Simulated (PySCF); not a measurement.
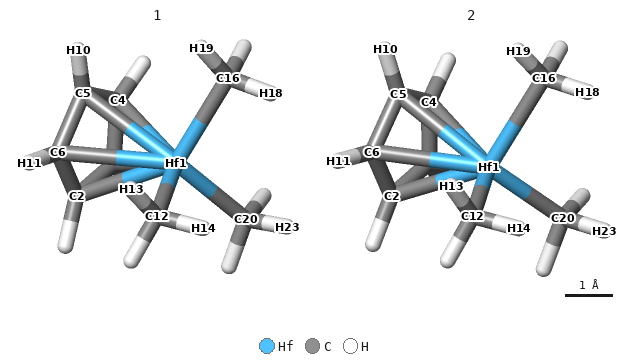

Two geometries of C8H14Hf, drawn at one scale. One is the start of a relaxation, the other its converged end. A stick model, seen at a tilt.

The calculation used PySCF, PBE0-D3(BJ)/def2-SVP geometry optimisation, gas phase. 

Q: Which geometry has the lower energy?

A: Structure 1 is the relaxed one. The start comes from GFN2-xTB. Its atoms were then displaced at random by about 0.03 Å. An H atom moves most after the best rigid fit: 0.22 Å. By element the largest moves are H 0.22 Å, C 0.11 Å, Hf 0.10 Å. Among the contacts that change: C–Hf 2.347 → 2.226 Å, C–C 1.308 → 1.415 Å, C–H 1.193 → 1.090 Å, C–H 1.201 → 1.105 Å. Bond angles that change, for instance: Hf–C–H 130.2° → 118.0°, Hf–C–H 128.3° → 117.6°, C–C–H 135.8° → 126.2°. The energy falls by 1.596 eV in 11 geometry steps. The run took 6.7 min on 1 thread of Arm Neoverse V1 (shared host).
